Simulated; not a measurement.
# AlH7O2SSi: the cost of one run

Program: an electronic-structure code. Level of theory: RKS BLYP/cc-pVDZ. These are calculated values, not measurements.

### Step 1. The system as given

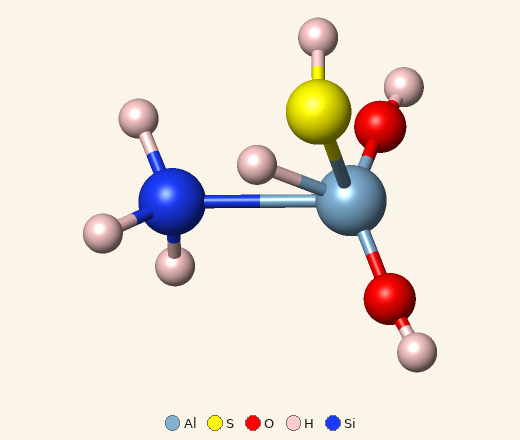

Start, viewed from a chosen angle; aluminium light blue, sulfur yellow, oxygen red, hydrogen pink, silicon blue.

Structure file:

```xyz
12

Al    0.1039   -0.7058    0.7316
S     1.7006   -1.2444   -1.2973
O     1.0145   -0.5051    2.0765
O    -1.3045   -1.4968    0.4445
H     0.6741    0.1158   -0.7167
Si   -0.3963    1.6443   -0.5258
H     0.6500   -1.7110   -1.9546
H     1.5846   -0.4881    2.8305
H    -2.0875   -2.0186    0.3634
H    -1.3996    1.5166   -1.5904
H    -1.0979    2.2355    0.6220
H     0.5580    2.6576   -0.9836
```

### Step 2. A restrained relaxation towards end A

Springs on the bonds that form and break draw the guess towards this end; the thresholds are loose.

Contents of input.yaml:

```yaml
crystal:
  periodic: [false, false, false]
  atoms:
    - { symbol: Al, position_ang: [0.1039, -0.7058, 0.7316] }
    - { symbol: S, position_ang: [1.7006, -1.2444, -1.2973] }
    - { symbol: O, position_ang: [1.0145, -0.5051, 2.0765] }
    - { symbol: O, position_ang: [-1.3045, -1.4968, 0.4445] }
    - { symbol: H, position_ang: [0.6741, 0.1158, -0.7167] }
    - { symbol: Si, position_ang: [-0.3963, 1.6443, -0.5258] }
    - { symbol: H, position_ang: [0.65, -1.711, -1.9546] }
    - { symbol: H, position_ang: [1.5846, -0.4881, 2.8305] }
    - { symbol: H, position_ang: [-2.0875, -2.0186, 0.3634] }
    - { symbol: H, position_ang: [-1.3996, 1.5166, -1.5904] }
    - { symbol: H, position_ang: [-1.0979, 2.2355, 0.622] }
    - { symbol: H, position_ang: [0.558, 2.6576, -0.9836] }
basis:
  gaussian: { orbitals: cc-pVDZ }
hamiltonian:
  xc: blyp
relax:
  f_tol: 0.15
  max_steps: 25
  restrain:
    - { distance: [0, 5], at: 3.62, k: 30.0 }
    - { distance: [4, 1], at: 2.66, k: 30.0 }
    - { distance: [0, 1], at: 2.26, k: 30.0 }
    - { distance: [4, 5], at: 1.42, k: 30.0 }
```

Command:

```bash
$ dft run input.yaml --threads 2 --pin off --max-ram 3072MiB --backend cpu --events-out ev --progress --plain --runs-dir out
```

**Question.** How long does this run take on 2 threads of Arm Neoverse V2, shared host, and how much memory does it need?

About 40 s, with a peak of 0.17 GiB.
